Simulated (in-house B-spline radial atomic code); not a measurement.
System: the Po¹⁵⁺ ion, configuration [Xe] 4f14 5d1 (open shells shared over both j by 2j + 1). Level of theory: Dirac-Coulomb PBEsol, spherical fractional occupations, Fermi nucleus, basis-set limit. Computed with an in-house B-spline radial code.

```
Z = 84
electrons = 69.0
configuration = [Xe] 4f14 5d1
hamiltonian = dirac
method = pbesol
spin_polarised = False
nucleus = fermi
rms_radius = 5.5628
mass_number = 209
atomic_mass = 208.982430361
speed_of_light = 137.035999084
```

Wanted: the large and small radial components of the 5d3/2 spinor.

The spinor has κ = 2: the large component has l = 2 and 2 radial nodes (r = 0.173 and 0.485 bohr), the small one has l = 1. The small component carries 0.060 % of the norm; ⟨r⟩ = 0.956 bohr and the eigenvalue is −293.2 eV.

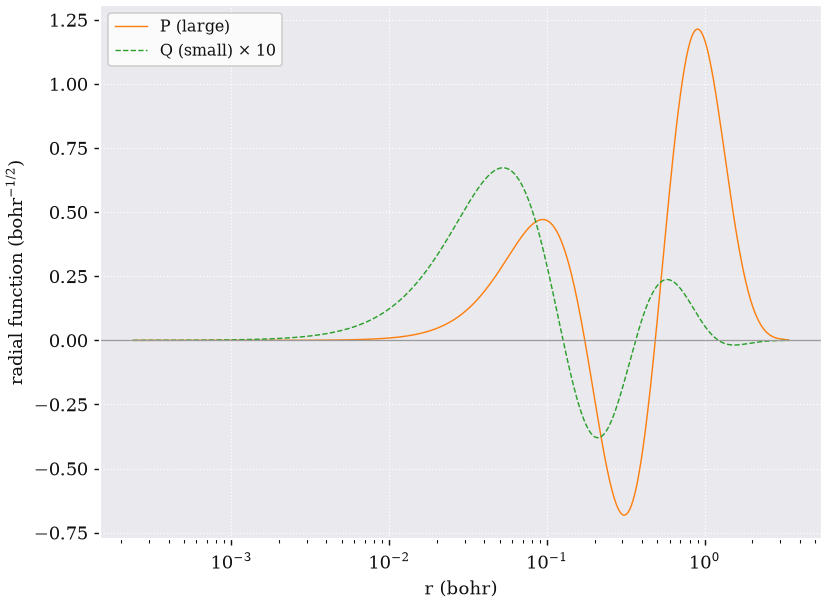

Timing: the run behind this took 1.5 s of wall time on one thread (processor not recorded).
